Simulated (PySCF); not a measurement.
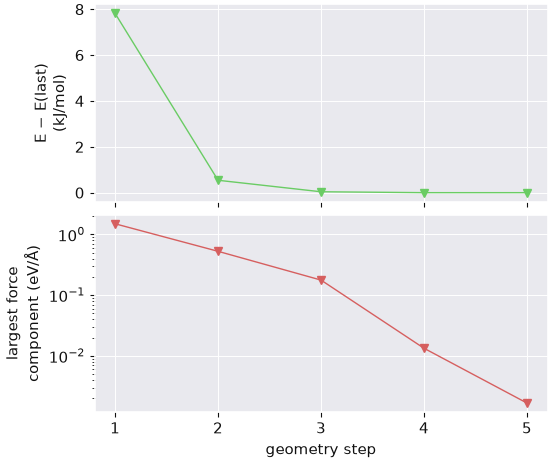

History of a geometry optimisation. The start has point group C∞v, which is kept. A held symmetry can leave a saddle point.

System: RhOCl molecule.
Method: RKS-based PBE0, Rh def2-TZVP with ECP28, O def2-TZVP, Cl def2-TZVP; non-relativistic Hamiltonian with scalar-relativistic core potentials; density fitting (PySCF 2.14.0).

Q: How did the optimisation end?

A: The optimisation met its thresholds at geometry 5, counting the start as the first. The energy fell by about 7.8 kJ/mol from the first step to the last. The largest force component goes from about 1.5 eV/Å at the start to 1.7 × 10⁻³ eV/Å at the end.

Time and hardware: the PySCF run behind this (3 atoms in its input) took 19 s of wall time on 4 threads (processor not recorded).
